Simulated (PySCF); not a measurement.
**What a change does: NMR shielding calculation on C$_{8}$H$_{16}$N**

System: C$_{8}$H$_{16}$N, charge +1.
Method of the first run: GIAO PBE0/pcSseg-1 NMR shielding, non-relativistic, IEF-PCM dimethylsulfoxide (PySCF 2.14.0).

The geometry comes from this level: PBE0-D3(BJ)/def2-SVP. Text and figures count atoms from 1; the logs count them from 0 in places.

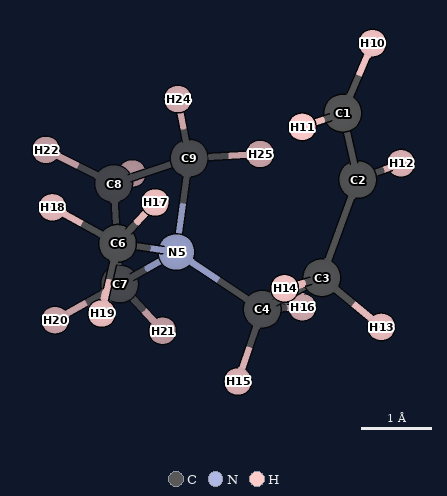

Fig. 1: The structure (ball-and-stick view, seen at a tilt; atoms are numbered from 1 in the order of the input). Bond lengths as drawn: C–C 1.33 to 1.53 Å, C–H 1.09 to 1.10 Å and C–N 1.48 to 1.53 Å.

Input, the first run:
```
{"job": {"kind": "nmr", "xc": "PBE0", "basis": "pcSseg-1", "solvent": "dimethylsulfoxide", "pop": false}, "charge": 1, "multiplicity": 1}
C      2.704325     1.236027    -1.523061
C      2.149846     0.035948    -1.342910
C      2.085008    -0.681968    -0.028910
C      0.684459    -1.065793     0.418707
N     -0.266518     0.077636     0.584204
C      0.273429     1.131013     1.472820
C     -1.665874    -0.344594     1.001015
C     -2.279241     0.534197    -0.090581
C     -0.875685     0.666976    -0.683617
H      2.754108     1.702088    -2.510274
H      3.164039     1.787579    -0.695489
H      1.736217    -0.495588    -2.209962
H      2.637179    -1.635424    -0.101323
H      2.601465    -0.104148     0.753098
H      0.714668    -1.577629     1.393151
H      0.212459    -1.750269    -0.301969
H      1.139712     1.598698     0.991705
H     -0.501308     1.889052     1.642169
H      0.564707     0.679807     2.430483
H     -1.872722    -0.110667     2.053437
H     -1.782170    -1.423319     0.833929
H     -2.694893     1.479038     0.282589
H     -3.026183     0.049441    -0.730161
H     -0.477832     1.663273    -0.909116
H     -0.672449    -0.000857    -1.528697
```

The first line tells a small driver script what to run in PySCF; the rest is the geometry in Å.

Command:
```bash
OMP_NUM_THREADS=1 python <driver script> task.json out
```

Hardware: 1 CPU thread, shared host.

Output (the first run):
```
coarse grid: 19672 points
cycle   1  E = -368.4255591198  dE =  1.100e+00  |g| = 4.873e-01  |ddm| = 4.219e+00
cycle   2  E = -368.3873673982  dE =  3.819e-02  |g| = 6.816e-01  |ddm| = 8.285e-01
cycle   3  E = -368.4808329307  dE = -9.347e-02  |g| = 6.742e-02  |ddm| = 4.306e-01
cycle   4  E = -368.4816088729  dE = -7.759e-04  |g| = 3.368e-02  |ddm| = 7.232e-02
cycle   5  E = -368.4818757416  dE = -2.669e-04  |g| = 4.643e-03  |ddm| = 2.658e-02
cycle   6  E = -368.4818793659  dE = -3.624e-06  |g| = 2.333e-03  |ddm| = 4.762e-03
final grid: 186608 points
cycle   7  E = -368.5369241758  dE = -7.534e-05  |g| = 1.048e-02  |ddm| = 4.593e-02
cycle   8  E = -368.5369129469  dE =  1.123e-05  |g| = 1.254e-02  |ddm| = 1.719e-02
cycle   9  E = -368.5369518146  dE = -3.887e-05  |g| = 1.713e-03  |ddm| = 9.533e-03
cycle  10  E = -368.5369525226  dE = -7.080e-07  |g| = 3.250e-04  |ddm| = 1.342e-03
cycle  11  E = -368.5369525472  dE = -2.456e-08  |g| = 7.665e-05  |ddm| = 2.793e-04
cycle  12  E = -368.5369525482  dE = -1.066e-09  |g| = 3.706e-05  |ddm| = 7.862e-05
cycle  13  E = -368.5369525485  dE = -2.992e-10  |g| = 6.649e-06  |ddm| = 2.911e-05
converged SCF energy = -368.5369525485

GIAO shielding tensors (ppm)
atom      isotropic    diamagn.    paramagn.     s11        s22        s33       span
  0 C       55.025     254.212    -199.187    -61.693     70.205    156.562    218.254
  1 C       39.750     258.408    -218.658    -83.217     45.250    157.216    240.433
  2 C      151.259     249.254     -97.995    138.002    149.073    166.701     28.699
  3 C      118.106     251.769    -133.663     89.666    105.984    158.668     69.002
  4 N      182.996     328.433    -145.437    163.269    188.981    196.739     33.470
  5 C      136.908     251.581    -114.673    107.485    125.652    177.587     70.102
  6 C      116.449     251.961    -135.512     83.283     89.897    176.169     92.886
  7 C      169.311     255.788     -86.476    156.180    165.831    185.923     29.743
  8 C      115.429     252.701    -137.272     85.502     92.484    168.300     82.799
  9 H       25.604      28.460      -2.856     22.335     24.826     29.650      7.315
 10 H       25.476      30.320      -4.844     21.396     25.203     29.830      8.435
 11 H       25.020      32.018      -6.998     22.475     25.020     27.565      5.090
 12 H       28.666      28.597       0.069     24.153     26.323     35.521     11.369
 13 H       28.605      32.228      -3.623     25.653     27.755     32.407      6.754
 14 H       28.155      32.610      -4.454     24.011     27.503     32.952      8.941
 15 H       27.805      33.903      -6.098     23.342     28.124     31.948      8.606
 16 H       28.169      33.540      -5.372     22.928     28.287     33.291     10.363
 17 H       27.815      31.585      -3.770     23.794     26.642     33.008      9.214
 18 H       28.636      31.264      -2.628     25.095     25.648     35.165     10.069
 19 H       27.344      30.622      -3.279     24.056     25.123     32.852      8.796
 20 H       26.969      31.351      -4.382     23.739     25.706     31.463      7.725
 21 H       28.486      30.643      -2.157     24.518     26.824     34.116      9.598
 22 H       28.907      29.819      -0.912     24.395     26.529     35.797     11.402
 23 H       27.463      33.671      -6.208     23.216     27.493     31.680      8.463
 24 H       27.039      34.005      -6.966     22.454     28.126     30.537      8.083
```

The input of the second run differs as follows (lines with − go, lines with + come):
```diff
-"solvent": "dimethylsulfoxide"
-"pop": false
+"solvent": "acetone"
+"pop": true
```

Predict how the results change.

The total energy of the second run is 1.5 kcal/mol higher: the change of the electrostatic solvation energy at this fixed geometry, without cavity or dispersion terms. The HOMO goes from −7.74 to −7.83 eV. The LUMO goes from −0.03 to −0.12 eV. Of all shieldings, the largest change is that of C2, by +0.3 ppm. The number of SCF iterations is the same.

Output (the second run):
```
coarse grid: 19672 points
cycle   1  E = -368.4229476187  dE =  1.103e+00  |g| = 4.880e-01  |ddm| = 4.219e+00
cycle   2  E = -368.3844282406  dE =  3.852e-02  |g| = 6.832e-01  |ddm| = 8.348e-01
cycle   3  E = -368.4783925691  dE = -9.396e-02  |g| = 6.757e-02  |ddm| = 4.331e-01
cycle   4  E = -368.4791720877  dE = -7.795e-04  |g| = 3.379e-02  |ddm| = 7.263e-02
cycle   5  E = -368.4794405560  dE = -2.685e-04  |g| = 4.722e-03  |ddm| = 2.675e-02
cycle   6  E = -368.4794443020  dE = -3.746e-06  |g| = 2.385e-03  |ddm| = 4.862e-03
final grid: 186608 points
cycle   7  E = -368.5344931246  dE = -7.521e-05  |g| = 1.052e-02  |ddm| = 4.597e-02
cycle   8  E = -368.5344813569  dE =  1.177e-05  |g| = 1.266e-02  |ddm| = 1.730e-02
cycle   9  E = -368.5345209636  dE = -3.961e-05  |g| = 1.748e-03  |ddm| = 9.641e-03
cycle  10  E = -368.5345217023  dE = -7.388e-07  |g| = 3.246e-04  |ddm| = 1.368e-03
cycle  11  E = -368.5345217267  dE = -2.442e-08  |g| = 7.768e-05  |ddm| = 2.803e-04
cycle  12  E = -368.5345217278  dE = -1.088e-09  |g| = 3.768e-05  |ddm| = 7.936e-05
cycle  13  E = -368.5345217281  dE = -3.098e-10  |g| = 6.735e-06  |ddm| = 2.963e-05
converged SCF energy = -368.5345217281

GIAO shielding tensors (ppm)
atom      isotropic    diamagn.    paramagn.     s11        s22        s33       span
  0 C       54.774     254.207    -199.433    -62.042     69.842    156.522    218.564
  1 C       40.027     258.474    -218.447    -82.817     45.759    157.138    239.954
  2 C      151.260     249.238     -97.978    138.061    149.033    166.686     28.626
  3 C      118.031     251.802    -133.771     89.545    105.964    158.584     69.039
  4 N      183.021     328.487    -145.466    163.328    188.969    196.768     33.440
  5 C      136.891     251.572    -114.681    107.473    125.637    177.564     70.091
  6 C      116.431     251.998    -135.567     83.285     89.858    176.149     92.864
  7 C      169.308     255.768     -86.460    156.159    165.824    185.941     29.782
  8 C      115.381     252.680    -137.299     85.466     92.445    168.232     82.767
  9 H       25.588      28.437      -2.848     22.317     24.810     29.638      7.320
 10 H       25.473      30.303      -4.830     21.376     25.207     29.835      8.460
 11 H       25.036      32.019      -6.982     22.493     25.038     27.578      5.085
 12 H       28.655      28.584       0.071     24.139     26.311     35.516     11.377
 13 H       28.613      32.226      -3.612     25.658     27.760     32.421      6.763
 14 H       28.166      32.634      -4.468     24.026     27.514     32.959      8.933
 15 H       27.821      33.925      -6.103     23.361     28.139     31.964      8.603
 16 H       28.167      33.535      -5.368     22.927     28.283     33.292     10.365
 17 H       27.821      31.587      -3.766     23.801     26.645     33.015      9.213
 18 H       28.645      31.271      -2.626     25.104     25.655     35.175     10.071
 19 H       27.349      30.631      -3.282     24.062     25.127     32.858      8.795
 20 H       26.979      31.366      -4.387     23.748     25.715     31.474      7.726
 21 H       28.481      30.636      -2.155     24.514     26.813     34.115      9.601
 22 H       28.897      29.805      -0.908     24.384     26.515     35.793     11.410
 23 H       27.459      33.665      -6.206     23.212     27.487     31.680      8.468
 24 H       27.048      34.015      -6.967     22.456     28.137     30.551      8.095
```

The two runs side by side:

| quantity | the first run | the second run |
| --- | --- | --- |
| outcome | converged | converged |
| total energy (hartree) | −368.536953 | −368.534522 |
| HOMO (eV) | −7.74 | −7.83 |
| LUMO (eV) | −0.03 | −0.12 |
| shielding of C1 (ppm) | 55.0 | 54.8 |
| shielding of C2 (ppm) | 39.7 | 40.0 |
| shielding of C4 (ppm) | 118.1 | 118.0 |
| shielding of N5 (ppm) | 183.0 | 183.0 |
| shielding of C6 (ppm) | 136.9 | 136.9 |
| shielding of C7 (ppm) | 116.4 | 116.4 |
| shielding of C9 (ppm) | 115.4 | 115.4 |
| SCF iterations | 13 | 13 |
| basis functions | 233 | 233 |
| wall time (shared host) | 2.3 min | 2.3 min |

Hardware for the timed runs behind this: one thread of Intel Xeon at 2.5 GHz. The machines were shared with other jobs.
